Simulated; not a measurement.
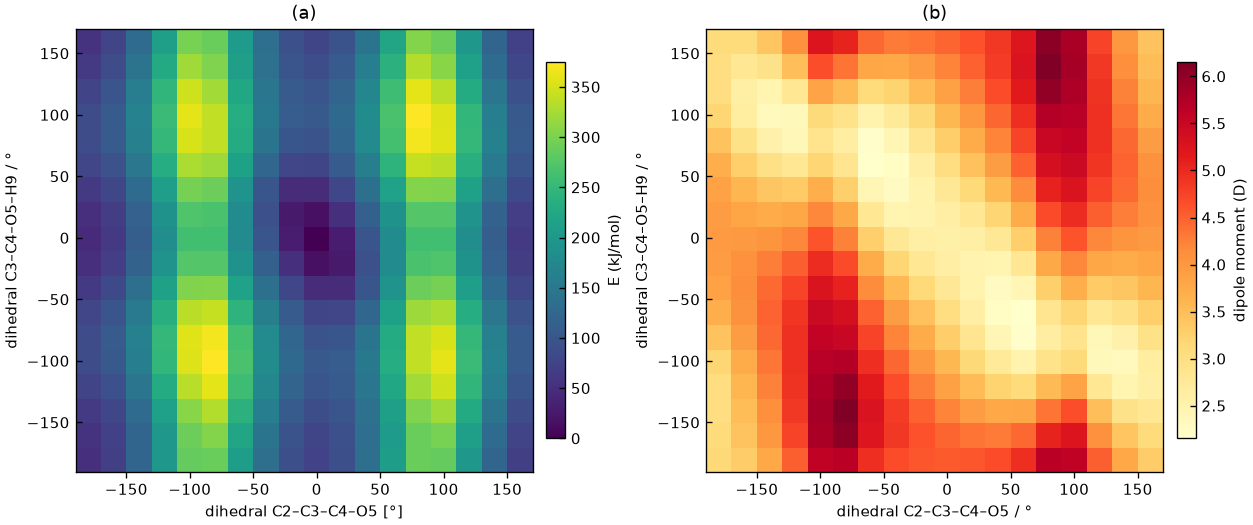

C3H4O2, SMILES O=CC=CO. Coordinates scanned: (1) dihedral C2–C3–C4–O5; (2) dihedral C3–C4–O5–H9. Nothing is relaxed (all other coordinates rigid). Grid: 18 × 18 points; 188 points were computed and 136 follow by symmetry. Points are written as (first, second). Energies are in kJ/mol, from the lowest grid point. The dihedral twists a double bond; near 90° a spin-restricted reference is unreliable. These are results of RKS BHLYP-D4/def2-SVP, not measurements.

Panel (a) is the energy; panel (b) is the computed dipole moment, in D.

The picture shows one coloured cell a grid point.

**How does the dipole moment vary over the map, and what is it at the lowest grid point?**

Leaving out the highest fifth of the energies, it runs from 2.15 D at (−60°, 60°) to 5.29 D at (60°, 140°). At the lowest grid point, (0°, 0°), it is 2.57 D.

Timing: the run behind this (9 atoms in its input) took 9.9 min on one thread of Intel Xeon Platinum 8375C (Ice Lake). The host was shared, and the program was a development build.
